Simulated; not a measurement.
# Ba on Au(111): change of the work function, part 2 of 4

How does Ba on the fcc site change the work function of Au(111) as the layer fills?

Plane-wave DFT, PBE, built-in PAW.

So far, work function, upper face (eV): step 2 (the clean slab) 5.16.

### Step 3. Adsorbate added, k-mesh 4×4×1, coverage 0.111 ML

System of this step: Ba/Au(111). The cell holds 37 atoms: 36 Au and 1 Ba. Cell: a = 8.655 Å, b = 8.655 Å, c = 28.501 Å, α = 90.0°, β = 90.0°, γ = 60.0°. Vacuum lies along c.

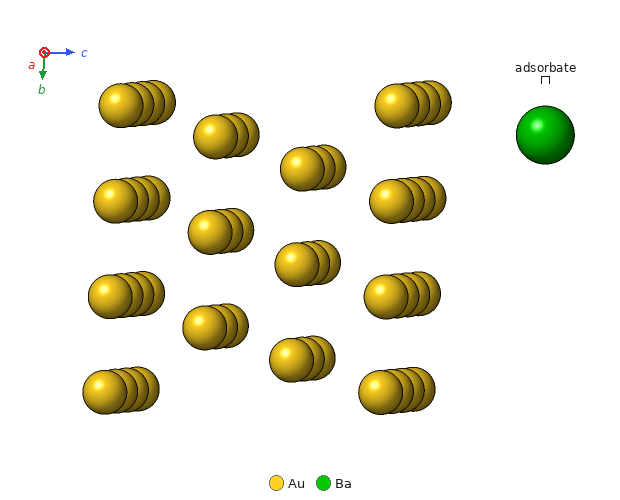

The cell of this step (gold yellow, barium green). Some periodic images of atoms are drawn too.

The clean slab as it ended is repeated in the plane and the adsorbate is set on one face; the cell's size fixes the coverage, and the k-mesh shrinks with it to keep the sampling density about even. Adsorbate and upper layers relax, since the dipole depends on the height.

input.yaml

```yaml
crystal:
  lattice:
    - [8.6549870016, 0.0, 0.0]
    - [4.3274935008, 7.4954386128, 0.0]
    - [0.0, 0.0, 28.5008266192]
  atoms:
    - { symbol: Au, position: [0.0, 0.0, 0.3157803147] }
    - { symbol: Au, position: [0.1111111111, 0.1111111111, 0.3984301666] }
    - { symbol: Au, position: [0.2222222222, 0.2222222222, 0.4839366552] }
    - { symbol: Au, position: [0.0, 0.0, 0.5716356823] }
    - { symbol: Au, position: [0.0, 0.3333333333, 0.3157803147] }
    - { symbol: Au, position: [0.1111111111, 0.4444444444, 0.3984301666] }
    - { symbol: Au, position: [0.2222222222, 0.5555555556, 0.4839366552] }
    - { symbol: Au, position: [0.0, 0.3333333333, 0.5716356823] }
    - { symbol: Au, position: [0.0, 0.6666666667, 0.3157803147] }
    - { symbol: Au, position: [0.1111111111, 0.7777777778, 0.3984301666] }
    - { symbol: Au, position: [0.2222222222, 0.8888888889, 0.4839366552] }
    - { symbol: Au, position: [0.0, 0.6666666667, 0.5716356823] }
    - { symbol: Au, position: [0.3333333333, 0.0, 0.3157803147] }
    - { symbol: Au, position: [0.4444444444, 0.1111111111, 0.3984301666] }
    - { symbol: Au, position: [0.5555555556, 0.2222222222, 0.4839366552] }
    - { symbol: Au, position: [0.3333333333, 0.0, 0.5716356823] }
    - { symbol: Au, position: [0.3333333333, 0.3333333333, 0.3157803147] }
    - { symbol: Au, position: [0.4444444444, 0.4444444444, 0.3984301666] }
    - { symbol: Au, position: [0.5555555556, 0.5555555556, 0.4839366552] }
    - { symbol: Au, position: [0.3333333333, 0.3333333333, 0.5716356823] }
    - { symbol: Au, position: [0.3333333333, 0.6666666667, 0.3157803147] }
    - { symbol: Au, position: [0.4444444444, 0.7777777778, 0.3984301666] }
    - { symbol: Au, position: [0.5555555556, 0.8888888889, 0.4839366552] }
    - { symbol: Au, position: [0.3333333333, 0.6666666667, 0.5716356823] }
    - { symbol: Au, position: [0.6666666667, 0.0, 0.3157803147] }
    - { symbol: Au, position: [0.7777777778, 0.1111111111, 0.3984301666] }
    - { symbol: Au, position: [0.8888888889, 0.2222222222, 0.4839366552] }
    - { symbol: Au, position: [0.6666666667, 0.0, 0.5716356823] }
    - { symbol: Au, position: [0.6666666667, 0.3333333333, 0.3157803147] }
    - { symbol: Au, position: [0.7777777778, 0.4444444444, 0.3984301666] }
    - { symbol: Au, position: [0.8888888889, 0.5555555556, 0.4839366552] }
    - { symbol: Au, position: [0.6666666667, 0.3333333333, 0.5716356823] }
    - { symbol: Au, position: [0.6666666667, 0.6666666667, 0.3157803147] }
    - { symbol: Au, position: [0.7777777778, 0.7777777778, 0.3984301666] }
    - { symbol: Au, position: [0.8888888889, 0.8888888889, 0.4839366552] }
    - { symbol: Au, position: [0.6666666667, 0.6666666667, 0.5716356823] }
    - { symbol: Ba, position: [0.1111111111, 0.1111111111, 0.6842196853] }
kpoints:
  mp_grid: { grid: [4, 4, 1] }
hamiltonian:
  xc: pbe
scf:
  occupations: { method: fermi_dirac, width: 0.1 }
  convergence: { dr2_threshold: 1.0e-08 }
efield:
  axis: 3
  dipole_correction: true
  ramp_position: 0.97
  ramp_width: 0.06
relax:
  f_tol: 0.02
  max_steps: 60
  constraints:
    - { sites: [0, 1, 4, 5, 8, 9, 12, 13, 16, 17, 20, 21, 24, 25, 28, 29, 32, 33] }
output:
  write_potential: true
  write_density: true
  volumetric_format: npy
```

The run is started by

```console
> dft run input.yaml --threads 4 --pin off --max-ram 16384MiB --backend cpu --events-out ev --progress --plain --runs-dir out
```

Numbers of over 12 decimals in the logs are rounded to 6 here.

The program printed:

```text
[...]
Crystal: 37 atoms, lattice volume = 1848.932 Å³
Basis set: ecut = 420 eV, 36149 PW (Γ), exchange–correlation on 120×120×384 points (8 copies of the dense FFT grid, shifted against one another)
Bands: 417, of which v1, the nominal top of the filled ones, is band 347 counted from 1 (346 counted from 0)
Symmetry: 6 space group operations
[...]
k-points: 4 of 16 (time reversal used)
[...]
SCF iter   1: F=—  HF=-479320.723809 eV  |F-HF|=—  |Δ(HF+E_count)|=         —  Δρ=3.29e-3  dr2=5.65e0  ethr=1.77e-3  p=1.101 e·Å  D=1.08e-1 V/Å  ΔV_dip=-3.07 eV  dr2_dipole=6.24e-1  V_vac-E_F(+/−)=1.59/4.66 eV  ⟨swp⟩=7.0  Hψ=6736  notcnv=0  defer=155
[...]
SCF iter  13: F=-479320.543871 eV  HF=-479320.543871 eV  |F-HF|=2.56e-9  |Δ(HF+E_count)|=   1.98e-8  Δρ=2.55e-7  dr2=3.35e-9  ethr=1.44e-12  p=1.067 e·Å  D=1.04e-1 V/Å  ΔV_dip=-2.98 eV  dr2_dipole=1.32e-11  V_vac-E_F(+/−)=2.16/5.13 eV  ⟨swp⟩=9.0  Hψ=11413  notcnv=0
SCF 1 converged in 13 iterations: F = -479320.543871 eV  dr2 = 3.35e-9
[...]
relax step   1: F+E_penalty+E_count = -479320.54387064 eV  Δ(F+E_penalty+E_count) = +0.000e0 eV  max|allowed force component| = 1.785e0 eV/Å  Δτ_max = 0.0000 Å  (13 SCF iters, accepted)
[...]
SCF iter  11: F=-479320.937978 eV  HF=-479320.937978 eV  |F-HF|=8.73e-10  |Δ(HF+E_count)|=  6.98e-10  Δρ=2.02e-7  dr2=2.65e-9  ethr=1.44e-12  p=1.139 e·Å  D=1.11e-1 V/Å  ΔV_dip=-3.18 eV  dr2_dipole=5.27e-10  V_vac-E_F(+/−)=1.96/5.14 eV  ⟨swp⟩=7.2  Hψ=11675  notcnv=0
SCF 2 converged in 11 iterations: F = -479320.937978 eV  dr2 = 2.65e-9
relax step   2: F+E_penalty+E_count = -479320.93797805 eV  Δ(F+E_penalty+E_count) = -3.941e-1 eV  max|allowed force component| = 1.661e0 eV/Å  Δτ_max = 0.1948 Å  (11 SCF iters, accepted)
SCF iter   1: F=—  HF=-479321.270023 eV  |F-HF|=—  |Δ(HF+E_count)|=         —  Δρ=1.41e-3  dr2=8.75e-2  ethr=9.39e-5  p=1.139 e·Å  D=1.11e-1 V/Å  ΔV_dip=-3.18 eV  dr2_dipole=5.92e-3  V_vac-E_F(+/−)=1.97/5.15 eV  ⟨swp⟩=8.8  Hψ=5658  notcnv=0  defer=138
[...]
SCF iter  10: F=-479321.258603 eV  HF=-479321.258603 eV  |F-HF|=6.29e-9  |Δ(HF+E_count)|=   1.51e-8  Δρ=3.15e-7  dr2=5.48e-9  ethr=1.44e-12  p=1.200 e·Å  D=1.17e-1 V/Å  ΔV_dip=-3.35 eV  dr2_dipole=1.97e-10  V_vac-E_F(+/−)=1.79/5.14 eV  ⟨swp⟩=9.2  Hψ=11788  notcnv=0
SCF 3 converged in 10 iterations: F = -479321.258603 eV  dr2 = 5.48e-9
relax step   3: F+E_penalty+E_count = -479321.25860323 eV  Δ(F+E_penalty+E_count) = -3.206e-1 eV  max|allowed force component| = 1.104e0 eV/Å  Δτ_max = 0.1958 Å  (10 SCF iters, accepted)
[...]
relax step   4: F+E_penalty+E_count = -479321.40519025 eV  Δ(F+E_penalty+E_count) = -1.466e-1 eV  max|allowed force component| = 1.442e-1 eV/Å  Δτ_max = 0.1949 Å  (10 SCF iters, accepted)
[...]
relax step   5: F+E_penalty+E_count = -479321.45623920 eV  Δ(F+E_penalty+E_count) = -5.105e-2 eV  max|allowed force component| = 4.808e-2 eV/Å  Δτ_max = 0.1281 Å  (9 SCF iters, accepted)
[...]
relax step   6: F+E_penalty+E_count = -479321.45895001 eV  Δ(F+E_penalty+E_count) = -2.711e-3 eV  max|allowed force component| = 4.756e-2 eV/Å  Δτ_max = 0.0481 Å  (9 SCF iters, accepted)
SCF iter   1: F=—  HF=-479321.458176 eV  |F-HF|=—  |Δ(HF+E_count)|=         —  Δρ=3.76e-4  dr2=3.30e-3  ethr=3.58e-6  p=1.153 e·Å  D=1.13e-1 V/Å  ΔV_dip=-3.22 eV  dr2_dipole=4.84e-4  V_vac-E_F(+/−)=1.92/5.14 eV  ⟨swp⟩=6.0  Hψ=4329  notcnv=0  defer=60
[...]
SCF iter   8: F=-479321.460222 eV  HF=-479321.460222 eV  |F-HF|=6.64e-9  |Δ(HF+E_count)|=   2.69e-8  Δρ=1.92e-7  dr2=1.53e-9  ethr=1.44e-12  p=1.159 e·Å  D=1.13e-1 V/Å  ΔV_dip=-3.23 eV  dr2_dipole=2.88e-11  V_vac-E_F(+/−)=1.91/5.14 eV  ⟨swp⟩=9.0  Hψ=11324  notcnv=0
SCF 7 converged in 8 iterations: F = -479321.460222 eV  dr2 = 1.53e-9
[...]
relax step   7: F+E_penalty+E_count = -479321.46022171 eV  Δ(F+E_penalty+E_count) = -1.272e-3 eV  max|allowed force component| = 1.803e-2 eV/Å  Δτ_max = 0.0173 Å  (8 SCF iters, accepted)
NSCF: frozen V_eff on 4 k-points
[...]
SCF converged after 8 iterations
Free energy (F): -479321.460222 eV
[...]
Internal energy: -479320.813173 eV  (E = F + TS)
E sigma→0 (E₀):  -479321.136698 eV
Entropy (-TS):   -0.647048 eV (-17.488 meV/atom)
Fermi energy:    4.789986 eV
Dipole field:    D = 0.113455 V/Å  (p = 1.159267 e·Å, saw-weighted, corrected)
Work function:   Φ+ = 1.9054 eV   Φ− = 5.1390 eV
[...]
--- Forces (eV/Å), atoms counted from 1 ---
  atom   1  Au     0.01039541     0.00600180    -0.51647781
  atom   2  Au    -0.00000000     0.00000000     0.43723425
  atom   3  Au    -0.00343429    -0.00198279    -0.00084071
  atom   4  Au     0.00553602     0.00319622     0.00734586
  atom   5  Au     0.00000000    -0.01200359    -0.51647781
  atom   6  Au     0.04736147     0.00885184     0.50982357
  atom   7  Au    -0.00145337     0.00083910    -0.00047934
  atom   8  Au    -0.00000000    -0.00639244     0.00734586
  atom   9  Au    -0.01399614     0.00808068    -0.48970900
  atom  10  Au     0.01601481    -0.04544216     0.50982357
  atom  11  Au    -0.00000000     0.00396558    -0.00084071
  atom  12  Au     0.00010776    -0.00006222     0.00185517
  atom  13  Au    -0.01039541     0.00600180    -0.51647781
  atom  14  Au     0.03134666     0.03659032     0.50982357
  atom  15  Au    -0.00000000    -0.00167820    -0.00047934
  atom  16  Au    -0.00553602     0.00319622     0.00734586
  atom  17  Au    -0.00321153    -0.00185418    -0.48774679
  atom  18  Au    -0.00000000     0.00000000     0.59910307
  atom  19  Au     0.00145337     0.00083910    -0.00047934
  atom  20  Au    -0.00175632    -0.00101401     0.00004960
  atom  21  Au     0.00000000     0.00370835    -0.48774679
  atom  22  Au    -0.01601481    -0.04544216     0.50982357
  atom  23  Au     0.00403782    -0.00233123    -0.00200661
  atom  24  Au    -0.00000000     0.00202802     0.00004960
  atom  25  Au     0.00000000    -0.01616135    -0.48970900
  atom  26  Au    -0.03134666     0.03659032     0.50982357
  atom  27  Au     0.00343429    -0.00198279    -0.00084071
  atom  28  Au    -0.00000000     0.00012443     0.00185517
  atom  29  Au     0.00321153    -0.00185418    -0.48774679
  atom  30  Au    -0.04736147     0.00885184     0.50982357
  atom  31  Au     0.00000000     0.00466247    -0.00200661
  atom  32  Au     0.00175632    -0.00101401     0.00004960
  atom  33  Au     0.01399614     0.00808068    -0.48970900
  atom  34  Au    -0.00000000    -0.00000000     0.38678195
  atom  35  Au    -0.00403782    -0.00233123    -0.00200661
  atom  36  Au    -0.00010776    -0.00006222     0.00185517
  atom  37  Ba     0.00000000    -0.00000000    -0.01803216
  max |Σ_I F_I| component: 3.20e-7 eV/Å
--- Band table (eV) ---
  k-point 0: bands = [... 343 lower, 3.1532, 3.7185, 3.7185, 3.8670, 3.8722, 3.8722, 3.8982, 4.5211, ... 66 higher]
  k-point 1: bands = [... 343 lower, 3.6440, 3.6615, 3.6925, 3.8874, 4.6821, 4.7049, 4.9883, 5.0334, ... 66 higher]
  k-point 2: bands = [... 343 lower, 4.7846, 4.7869, 4.8019, 4.8068, 5.2386, 5.2412, 5.2649, 5.2791, ... 66 higher]
  k-point 3: bands = [... 343 lower, 4.7199, 4.7606, 4.7986, 4.8015, 4.8067, 4.8242, 5.2439, 5.2785, ... 66 higher]
--- Relaxed structure (7 steps of the walk, 7 accepted, 0 SCFs on fresh bases) ---
  F+E_penalty+E_count = -479321.46022171 eV   max|allowed force component| = 1.803e-2 eV/Å
  atoms:
    - { symbol: Au, position: [1.111111328069972e-11, 1.1111113280699722e-11, 0.3157803147] }
    - { symbol: Au, position: [0.111111, 0.111111, 0.3984301666] }
    - { symbol: Au, position: [0.222828, 0.222828, 0.483810] }
    - { symbol: Au, position: [-0.00421282, -0.00421282, 0.570362] }
    - { symbol: Au, position: [1.1111084274872951e-11, 0.333333, 0.3157803147] }
    - { symbol: Au, position: [0.111111, 0.444444, 0.3984301666] }
    - { symbol: Au, position: [0.223132, 0.555101, 0.485847] }
    - { symbol: Au, position: [-0.00421282, 0.341759, 0.570362] }
    - { symbol: Au, position: [-2.2222224060897133e-11, 0.666667, 0.3157803147] }
    - { symbol: Au, position: [0.111111, 0.777778, 0.3984301666] }
    - { symbol: Au, position: [0.222828, 0.887677, 0.483810] }
    - { symbol: Au, position: [0.000566303, 0.666384, 0.576026] }
    - { symbol: Au, position: [0.333333, 1.1111113280699722e-11, 0.3157803147] }
    - { symbol: Au, position: [0.444444, 0.111111, 0.3984301666] }
    - { symbol: Au, position: [0.555101, 0.223132, 0.485847] }
    - { symbol: Au, position: [0.341759, -0.00421282, 0.570362] }
    - { symbol: Au, position: [0.333333, 0.333333, 0.3157803147] }
    - { symbol: Au, position: [0.444444, 0.444444, 0.3984301666] }
    - { symbol: Au, position: [0.555101, 0.555101, 0.485847] }
    - { symbol: Au, position: [0.333234, 0.333234, 0.577390] }
    - { symbol: Au, position: [0.333333, 0.666667, 0.3157803147] }
    - { symbol: Au, position: [0.444444, 0.777778, 0.3984301666] }
    - { symbol: Au, position: [0.557389, 0.887972, 0.483657] }
    - { symbol: Au, position: [0.333234, 0.666866, 0.577390] }
    - { symbol: Au, position: [0.666667, -2.2222204306928902e-11, 0.3157803147] }
    - { symbol: Au, position: [0.777778, 0.111111, 0.3984301666] }
    - { symbol: Au, position: [0.887677, 0.222828, 0.483810] }
    - { symbol: Au, position: [0.666384, 0.000566303, 0.576026] }
    - { symbol: Au, position: [0.666667, 0.333333, 0.3157803147] }
    - { symbol: Au, position: [0.777778, 0.444444, 0.3984301666] }
    - { symbol: Au, position: [0.887972, 0.557389, 0.483657] }
    - { symbol: Au, position: [0.666866, 0.333234, 0.577390] }
    - { symbol: Au, position: [0.666667, 0.666667, 0.3157803147] }
    - { symbol: Au, position: [0.777778, 0.777778, 0.3984301666] }
    - { symbol: Au, position: [0.887972, 0.887972, 0.483657] }
    - { symbol: Au, position: [0.666384, 0.666384, 0.576026] }
    - { symbol: Ba, position: [0.111111, 0.111111, 0.658911] }
```

The job ended after 23 min (4 threads of Arm Neoverse V1, shared host; peak memory 9.9 GiB).

The steps of the relaxation:

| step | energy less that of the first step (eV) | largest force component (eV/Å) |
| --- | --- | --- |
| 1 | 0.0000 | 1.7847 |
| 2 | -0.3941 | 1.6606 |
| 3 | -0.7147 | 1.1036 |
| 4 | -0.8613 | 0.1442 |
| 5 | -0.9124 | 0.0481 |
| 6 | -0.9151 | 0.0476 |
| 7 | -0.9164 | 0.0180 |

The run keeps the 6 symmetry operations that it works with, so distortions that break them were not tested.

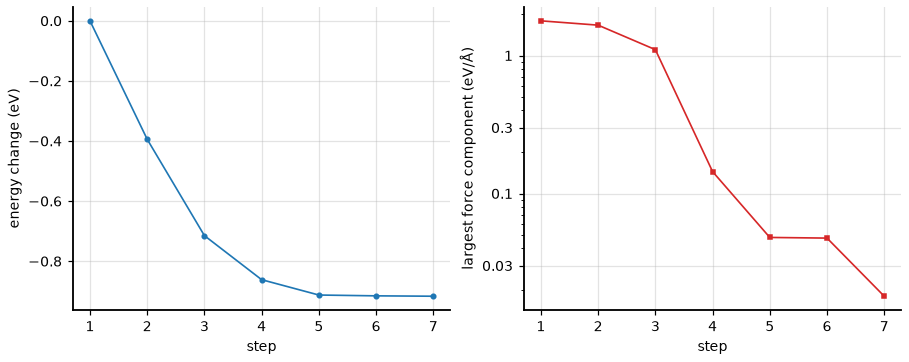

Energy and largest force along the relaxation.

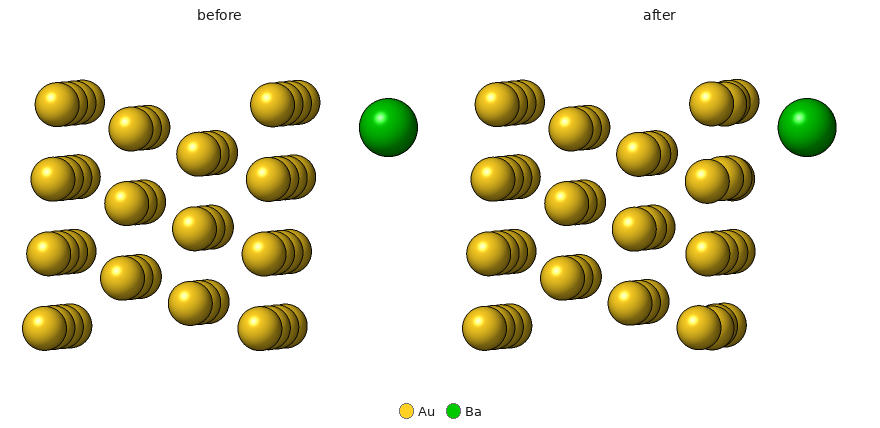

The structure before and after the relaxation, drawn at the same scale.

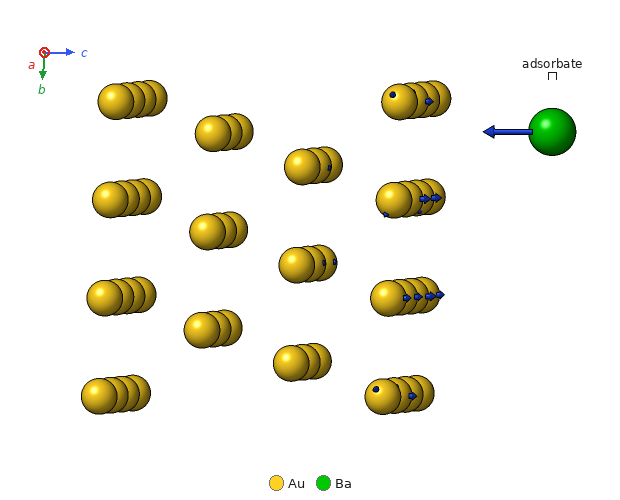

Displacements in the relaxation, exaggerated; the longest in the cell stands for 0.72 Å. Some periodic images of atoms are drawn too.

The atoms that moved most (Å):

| atom | dx | dy | dz | length |
| --- | --- | --- | --- | --- |
| Ba37 | 0.000 | 0.000 | -0.721 | 0.721 |
| Au24 | 0.000 | 0.001 | 0.164 | 0.164 |
| Au20 | -0.001 | -0.001 | 0.164 | 0.164 |
| Au32 | 0.001 | -0.001 | 0.164 | 0.164 |
| Au28 | 0.000 | 0.004 | 0.125 | 0.125 |
| Au12 | 0.004 | -0.002 | 0.125 | 0.125 |
| Au36 | -0.004 | -0.002 | 0.125 | 0.125 |
| Au8 | 0.000 | 0.063 | -0.036 | 0.073 |

Final coordinates:

```cif
data_structure
_symmetry_space_group_name_H-M 'P 1'
_symmetry_Int_Tables_number 1
_cell_length_a 8.6550
_cell_length_b 8.6550
_cell_length_c 28.5008
_cell_angle_alpha 90.000
_cell_angle_beta 90.000
_cell_angle_gamma 60.000
_cell_volume 1848.93
loop_
_atom_site_label
_atom_site_type_symbol
_atom_site_fract_x
_atom_site_fract_y
_atom_site_fract_z
_atom_site_occupancy
Au1 Au 0.00000 0.00000 0.31578 1
Au2 Au 0.11111 0.11111 0.39843 1
Au3 Au 0.22283 0.22283 0.48381 1
Au4 Au 0.99579 0.99579 0.57036 1
Au5 Au 0.00000 0.33333 0.31578 1
Au6 Au 0.11111 0.44444 0.39843 1
Au7 Au 0.22313 0.55510 0.48585 1
Au8 Au 0.99579 0.34176 0.57036 1
Au9 Au 0.00000 0.66667 0.31578 1
Au10 Au 0.11111 0.77778 0.39843 1
Au11 Au 0.22283 0.88768 0.48381 1
Au12 Au 0.00057 0.66638 0.57603 1
Au13 Au 0.33333 0.00000 0.31578 1
Au14 Au 0.44444 0.11111 0.39843 1
Au15 Au 0.55510 0.22313 0.48585 1
Au16 Au 0.34176 0.99579 0.57036 1
Au17 Au 0.33333 0.33333 0.31578 1
Au18 Au 0.44444 0.44444 0.39843 1
Au19 Au 0.55510 0.55510 0.48585 1
Au20 Au 0.33323 0.33323 0.57739 1
Au21 Au 0.33333 0.66667 0.31578 1
Au22 Au 0.44444 0.77778 0.39843 1
Au23 Au 0.55739 0.88797 0.48366 1
Au24 Au 0.33323 0.66687 0.57739 1
Au25 Au 0.66667 0.00000 0.31578 1
Au26 Au 0.77778 0.11111 0.39843 1
Au27 Au 0.88768 0.22283 0.48381 1
Au28 Au 0.66638 0.00057 0.57603 1
Au29 Au 0.66667 0.33333 0.31578 1
Au30 Au 0.77778 0.44444 0.39843 1
Au31 Au 0.88797 0.55739 0.48366 1
Au32 Au 0.66687 0.33323 0.57739 1
Au33 Au 0.66667 0.66667 0.31578 1
Au34 Au 0.77778 0.77778 0.39843 1
Au35 Au 0.88797 0.88797 0.48366 1
Au36 Au 0.66638 0.66638 0.57603 1
Ba37 Ba 0.11111 0.11111 0.65891 1
```

Numbers from this step:

```yaml
energy_at_zero_smearing: -479321.1367 eV
work_function_upper_face: 1.905 eV
work_function_lower_face: 5.139 eV
dipole_along_the_normal: 1.159 e·Å
step_between_the_vacuum_levels: -3.234 eV
```

Running mean over 2.356 Å of the planar mean; the ramp of the sawtooth is left out. Table of electron's electrostatic potential energy less the Fermi level by z:

| z (Å) | electron's electrostatic potential energy less the Fermi level (eV) |
| --- | --- |
| 4 | 5.14 |
| 6 | 5.08 |
| 8 | -3.41 |
| 10 | -8.61 |
| 12 | -8.17 |
| 14 | -8.36 |
| 16 | -7.98 |
| 18 | -0.435 |
| 20 | 1.21 |
| 22 | 1.89 |
| 24 | 1.90 |

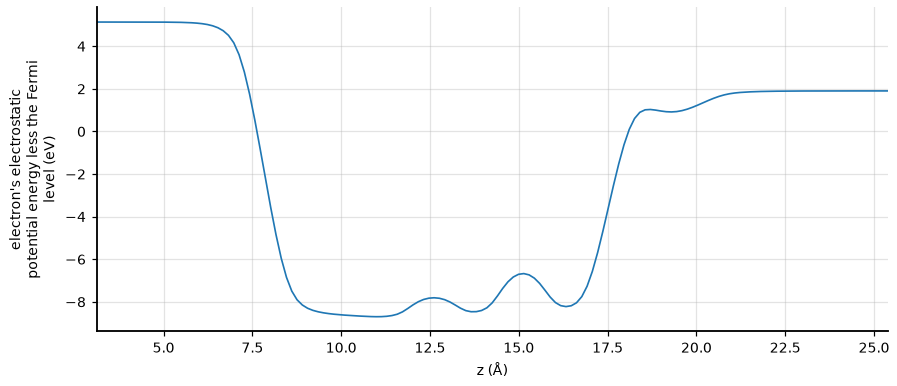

Electron's electrostatic potential energy less the Fermi level, plotted against z.

The relaxation took 7 steps and lowered the energy by 0.92 eV; the largest force on the free atoms ends at 0.018 eV/Å.

The covered face has 1.91 eV, -3.26 eV against the clean one; the bare back face has moved by +0.05 eV, a measure of how thin the slab is.

[end of part 2 of 4]

[Logs are printed without paths, hosts, clocks, repeated set-up lines and the standing remarks that a program may print on its own settings, such as how far it seeks lower states.]

[Hosts, paths, dates, database ids (printed as entryN), source tags and the programs' standing remarks are cut or masked in the printed files.]

[Maps of the electrostatic potential energy from the program leave out the sawtooth potential of an applied field or a dipole correction, so their vacuum need not be flat; planar profiles and work functions include it.]
